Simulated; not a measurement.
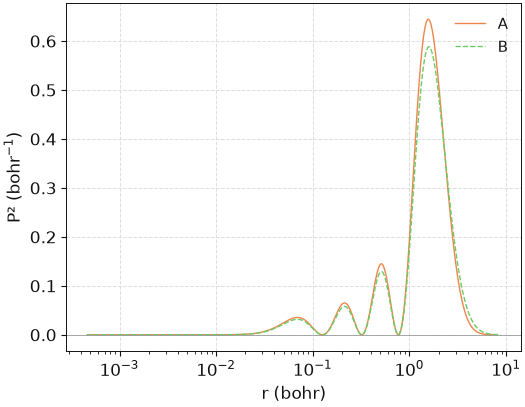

Two charge states of meitnerium were computed: Mt in [Rn] 5f14 6d7 7s2 (6d3/2: 4, 6d5/2: 3); Mt⁺ in [Rn] 5f14 6d6 7s2 (6d3/2: 4, 6d5/2: 2). Method: Dirac Kohn-Sham, PBE, spin-unpolarised, spherical densities, finite nucleus; computed with the in-house radial solver.

The plot shows P² of the 6d5/2 orbital in both runs (large components where relativistic).

### Assign A and B.

A is Mt⁺ in [Rn] 5f14 6d6 7s2 (6d3/2: 4, 6d5/2: 2) (⟨r⟩ = 1.95 bohr, eigenvalue −14.0 eV); B is Mt in [Rn] 5f14 6d7 7s2 (6d3/2: 4, 6d5/2: 3) (⟨r⟩ = 2.09 bohr, eigenvalue −4.87 eV). Fewer electrons screen less, so the orbital shrinks.

Time and hardware: two timed runs behind this took 0.2 s of wall time each, on one thread (processor not recorded).
